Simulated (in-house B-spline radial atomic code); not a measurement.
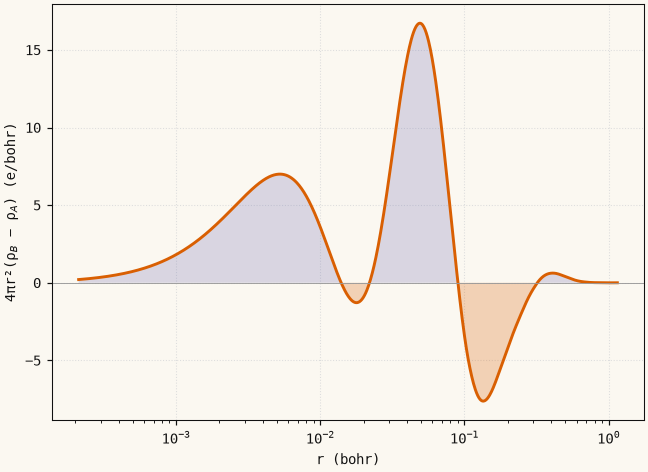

Am³⁷⁺ (Z = 95, 58 electrons) was computed in two configurations: [He] 2s1 2p6 3s2 3p6 3d10 4s2 4p6 4d10 4f13 (open shells shared over both j by 2j + 1); [Ne] 3s2 3p5 3d10 4s2 4p6 4d10 4f13 (3p1/2: 2, 3p3/2: 3, 4f5/2: 5.5714, 4f7/2: 7.4286). The calculation used an in-house B-spline radial code at this level: Dirac-Hartree-Fock, average of configuration, Fermi nucleus, basis-set limit.

The plot shows the radial density of run B less that of run A; on the logarithmic r axis, areas aren't charges.

**Which run is A and which is B? Where does the charge move?**

A is [He] 2s1 2p6 3s2 3p6 3d10 4s2 4p6 4d10 4f13 (open shells shared over both j by 2j + 1); B is [Ne] 3s2 3p5 3d10 4s2 4p6 4d10 4f13 (3p1/2: 2, 3p3/2: 3, 4f5/2: 5.5714, 4f7/2: 7.4286). B holds 0.85 electrons more than A where the difference is positive (most at r = 0.049 bohr) and 0.85 electrons fewer where it is negative (most at r = 0.13 bohr), with no net change. The energy of B less that of A is −19.25 keV.

Cost: of two timed runs behind this, the shorter needed 1.2 s of wall time and the longer 1.3 s, on one thread (processor not recorded).
